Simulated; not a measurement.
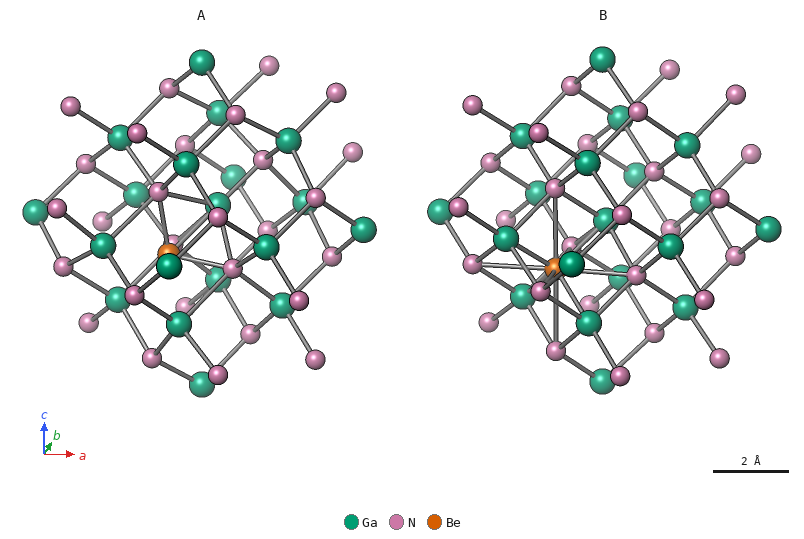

Two geometries of a defect cell of composition Ga32N32Be (cell charge −1), drawn at one scale. One is the start of a relaxation, the other its converged end. The picture is a ball-and-stick view of the atoms within 5.0 Å of the atom that moves most (axes of the cell of the calculation (origin shifted)), seen slightly off an axis.

The calculation used DFT, PBEsol, PAW, plane waves. Settings: plane-wave cutoff 420 eV; k-point mesh 1 × 1 × 1; mesh shifted by (0.25, 0.25, 0.25); collinear spin; atoms relaxed in a fixed cell; force threshold 0.03 eV/Å; at most 80 steps.

Which geometry has the lower energy?

Structure A is the relaxed one. The atom that moves furthest is a Ga atom (0.59 Å along [1 1 1]). Largest moves by element: Ga 0.59 Å, Be 0.58 Å, N 0.44 Å. The cell stays as it was. Near-neighbour distances that change, for instance: Be–N 2.250 → 2.868 Å, Be–N 2.276 → 2.868 Å, Be–N 2.256 → 1.828 Å, Be–N 2.216 → 1.828 Å. Among the angles between lasting bonds that change: N–Ga–N 110.2° → 89.8°, N–Ga–N 109.2° → 89.8°, Ga–N–Ga 108.9° → 126.5°. After 13 geometry steps the energy has fallen by 3.728 eV per cell of the calculation. The largest force component goes from 3.3 to 0.013 eV/Å. Cost: 21 s on 1 × NVIDIA GB300 Max-Q with 8 threads of Arm Neoverse-V2, peak memory 2 GiB.

Limits of the set-up: the cell is charged, on a uniform background, and energies carry no finite-size correction.
